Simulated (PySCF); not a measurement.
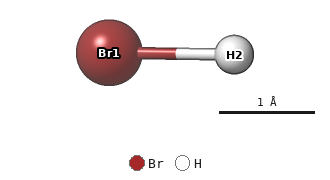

Figure 1. The structure as given in the input (ball-and-stick view, seen at a tilt; atoms are numbered from 1 in the order of the input).

# HBr: frequency calculation

The run: frequency calculation of HBr. Method and program: RKS PBE0-D4/def2-TZVP, density fitting (PySCF 2.14.0).

The geometry comes from this level: PBE0-D4/def2-TZVP.

### Input file
```python
import json, numpy as np
from pyscf import gto, scf, dft, mp, cc
EV, BOHR = 27.211386245988, 0.529177210903
mol = gto.M(atom="""
Br 2.314105 -2.092760 0.604065
H 1.348069 -1.059952 0.466307
""", basis="def2-tzvp", charge=0, spin=0, max_memory=8670, verbose=0)
def mean_field(mol, dm=None):
    mf = dft.RKS(mol, xc="pbe0").density_fit()
    mf.conv_tol = 1e-9; mf.grids.level = 4
    mf.kernel(dm0=dm)
    if not mf.converged: mf = mf.newton().run(mf.mo_coeff, mf.mo_occ)
    assert mf.converged
    return mf
def d4(mol):
    from pyscf.dispersion.dftd4 import DFTD4Dispersion
    real = gto.M(atom=[(mol.atom_pure_symbol(i), mol.atom_coord(i)) for i in range(2)], unit='B', charge=mol.charge, spin=None, basis='def2-svp', verbose=0)
    r = DFTD4Dispersion(real, xc="pbe0", atm=True).get_dispersion(grad=True); return r["energy"], r["gradient"]
def energy_and_gradient(mol, dm=None):
    mf = mean_field(mol, dm); e, g = d4(mol)
    return mf, (mf.e_tot + e) * EV, (mf.nuc_grad_method().kernel()[:2] + g) * EV / BOHR
out = {}
from pyscf.hessian import thermo
mf = mean_field(mol); n = mol.natm; h = mf.Hessian().kernel(); x0 = mol.atom_coords()
for i in range(n):
    for a in range(3):
        g = []
        for s in (1, -1):
            x = x0.copy(); x[i, a] += s * 0.005; g.append(d4(mol.set_geom_(x, unit='B', inplace=False))[1])
        h[i, :, a, :] += (g[0] - g[1]) / 0.01
for i in range(n): h[i, i] -= h[i].sum(0)  # translational sum rule: the analytic Hessian lacks the grid's response
w = thermo.harmonic_analysis(mol, h, imaginary_freq=False)['freq_wavenumber']; r = w[w > 0] * 1.239842e-4; T = [298.15, 498.15, 698.15, 898.15]
print("Vibrations: " + " ".join(f"{a:.2f}" for a in w) + f" cm⁻¹, zero-point energy {r.sum() / 2:.6f} eV")
A = [r.sum() / 2 + 8.617333e-5 * t * np.log(1 - np.exp(-r / 8.617333e-5 / t)).sum() for t in T]
out.update(energy=(mf.e_tot + d4(mol)[0]) * EV, converged=True, hessian=(h.transpose(0, 2, 1, 3).reshape(3 * n, -1) * EV / BOHR**2).round(5).tolist(), temperatures=T, free_energy=A)
out['s2'] = mf.spin_square()[0]; out['nelec'] = mol.nelec
print(f"Total energy {out['energy']:.6f} eV, <S^2> {out['s2']:.4f}")
json.dump(out, open("out.json", "w"), default=float)
```

Hardware: 4 threads of Arm Neoverse V1, 23 GiB of memory available, shared host.

Launched with:
```bash
OMP_NUM_THREADS=4 python run.py
```

### Output
```
Vibrations: 2664.81 cm⁻¹, zero-point energy 0.165197 eV
Total energy -70054.579552 eV, <S^2> 0.0000
```

### Summary

- outcome: converged
- total energy: −70054.5796 eV
- wall time: 4.7 s (CPU time 13 s)
- peak memory: 0.56 GiB
